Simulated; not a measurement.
GaAs wire along [111], 38 atoms a period, H-terminated: electronic bands.

Level of theory: DFT PBE, plane waves, PAW; bands of a perfect wire; PAW set soft_1. Settings: cutoff 420 eV, 1×1×9 k-mesh, Fermi-Dirac occupations, smearing width 0.05 eV, PAW set soft 1. The program's warnings: k point list ram cut, slots ram shed and xc potential rough in thin density.

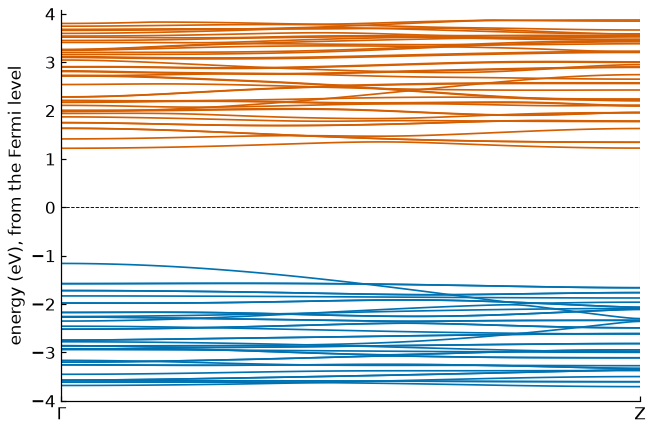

Electronic bands along the path; lines of filled and empty bands in two colours.

**Question.** What are the main numbers here, and why do they look so?

The 562 valence electrons fill 281 bands exactly, which allows a gap. On this path the gap is direct, 2.38 eV, with the valence top at Γ and the conduction bottom at Γ.

The electronic bands at the labelled points (eV, zero at the Fermi level; v1 is the highest filled band, c1 the lowest empty one):

```csv
point,v4,v3,v2,v1,c1,c2,c3,c4
Γ,-1.72,-1.58,-1.58,-1.16,1.22,1.41,1.63,1.63
Z,-1.76,-1.76,-1.66,-1.66,1.22,1.34,1.35,1.63
```

Measured cost: 52 min on 4 threads of Intel Xeon Platinum 8375C at 2.90GHz (Ice Lake), shared host (SCF, bands and DOS, PBE, Ga19As19H30, 68 atoms, k-mesh 1×1×9, cutoff 420 eV).

[Logs are printed without paths, hosts, clocks, repeated set-up lines and the standing remarks that a program may print on its own settings, such as how far it seeks lower states.]

[Hosts, paths, dates, database ids (printed as entryN), source tags and the programs' standing remarks are cut or masked in the printed files.]
